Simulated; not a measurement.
# Electrostatic potential of five layers of stanene

Five layers of stanene between vacuum on both sides (PBE-D3(BJ), 12 × 12 k-points in the plane). The curve is the electrostatic potential energy of an electron, averaged over planes parallel to the surface; zero is the Fermi level.

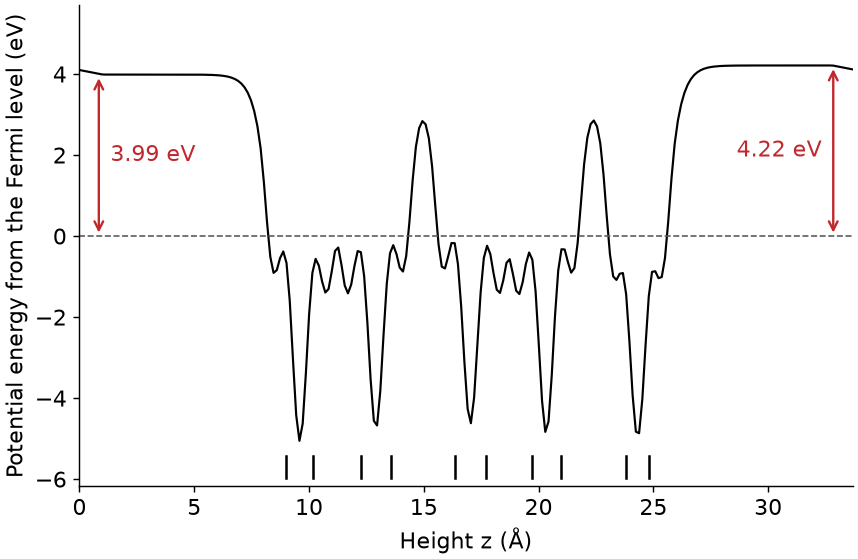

Away from the layers the potential is flat, and its height above the Fermi level is the work function: 4.22 eV on the upper face and 3.99 eV on the lower one. The difference of 0.23 eV is the step that the slab's dipole makes between its two sides. The ticks at the foot mark the ten atomic layers, 15.8 Å from the first to the last. Near the atoms the curve depends on how their cores are smoothed; only its flat parts count here. The sheet is a model: the run doesn't tell whether it can be made.

Values given without a source come from calculations.

Cost of the run (SCF, bands and DOS, PBE-D3(BJ), Sn, 10 atoms, k-mesh 12×12×1, cutoff 420 eV): 72 s of wall time on 4 threads of Intel Xeon Platinum 8375C at 2.90GHz (Ice Lake), shared host.
